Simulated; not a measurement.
# Si5P: a trial structure relaxed

The task: take a trial cell of Si5P to zero force and stress.

Computed with an electronic-structure code (DFT PBE, scalar-relativistic, plane waves, PAW, unless a step's input says otherwise).

**1. The system as given**

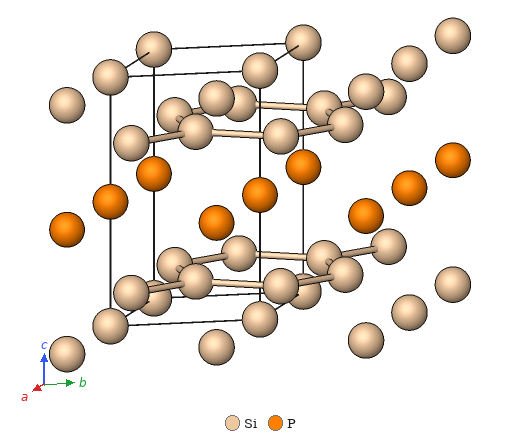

The starting structure, seen slightly off an axis (silicon light orange, phosphorus orange). 2×2×1 cells are drawn. Atoms on the faces are drawn again on the opposite ones.

As a file:

```
Si P
1.0
     4.28556    0.00000    0.00000
    -2.14278    3.71141    0.00000
     0.00000    0.00000    7.06128
Si P
5 1
Direct
  0.33333 0.66667 0.19902
  0.66667 0.33333 0.19902
  0.66667 0.33333 0.80098
  0.33333 0.66667 0.80098
  0.00000 0.00000 0.00000
  0.00000 0.00000 0.50000
```

A structure generator made this guess: random cell by space group and Wyckoff sites (P6/mmm, No. 191). Lengths come from tabulated atomic sizes and are only a guess.

**2. The guess as it stands, on a coarse mesh**

Contents of input.yaml:

```yaml
crystal:
  lattice:
    - [4.28556167, 0.0, 0.0]
    - [-2.14278083, 3.71140527, 0.0]
    - [0.0, 0.0, 7.06127772]
  atoms:
    - { symbol: Si, position: [0.33333333, 0.66666667, 0.19901908] }
    - { symbol: Si, position: [0.66666667, 0.33333333, 0.19901908] }
    - { symbol: Si, position: [0.66666667, 0.33333333, 0.80098092] }
    - { symbol: Si, position: [0.33333333, 0.66666667, 0.80098092] }
    - { symbol: Si, position: [0.0, 0.0, 0.0] }
    - { symbol: P, position: [0.0, 0.0, 0.5] }
basis:
  ecutwfc: 420
kpoints:
  mp_grid: { grid: [6, 6, 4] }
hamiltonian:
  xc: pbe
scf:
  occupations: { method: gaussian, width: 0.1 }
  lower_state_search: "off"
output:
  forces: true
  stress: true
  eigenvalues: true
```

Started as:

```sh
> dft run input.yaml --threads 1 --pin off --max-ram 2560MiB --backend cpu --events-out ev --progress --plain --runs-dir out
```

What it wrote (excerpt; [...] marks lines left out):

```text
[...]
SCF converged after 6 iterations
Free energy (F): -3930.144245 eV
[...]
E sigma→0 (E₀):  -3930.133660 eV
Entropy (-TS):   -0.021168 eV (-3.528 meV/atom)
Fermi energy:    7.233100 eV
[...]
--- Forces (eV/Å), atoms counted from 1 ---
  atom   1  Si     0.00000000    -0.00000000     0.51097231
  atom   2  Si    -0.00000000     0.00000000     0.51097231
  atom   3  Si    -0.00000000     0.00000000    -0.51097231
  atom   4  Si     0.00000000    -0.00000000    -0.51097231
  atom   5  Si     0.00000000    -0.00000000     0.00000000
  atom   6  P      0.00000000    -0.00000000     0.00000000
[...]
--- Stress (GPa, compression-positive) ---
       -8.436297      -0.000000       0.000000
        0.000000      -8.436297       0.000000
        0.000000       0.000000      -6.941312
  P = ⅓ Tr σ = -7.9380 GPa (-79.380 kbar)
--- Band table (eV; the first three rows and the last of 21) ---
  k-point 0: bands = ["-5.8439", "-3.0410", "-2.3353", "2.7999", "4.0639", "4.0639", "4.2652", "4.7211", "4.7211", "5.6999", "5.6999", "5.9193", "6.0937", "7.0621", "7.2853", "7.2853", "7.9539", "8.4705", "8.4705"]
[...]
```

Run time: 3 s. Hardware: 1 thread of Intel Xeon at 2.70GHz, shared host; peak memory 0.37 GiB.

Read-out: pressure -7.9 GPa, largest force 0.51 eV/Å, gap on this mesh none (metal). A guess like this is first relaxed loosely on the coarse mesh.

(Part 1 of 4 ends here.)
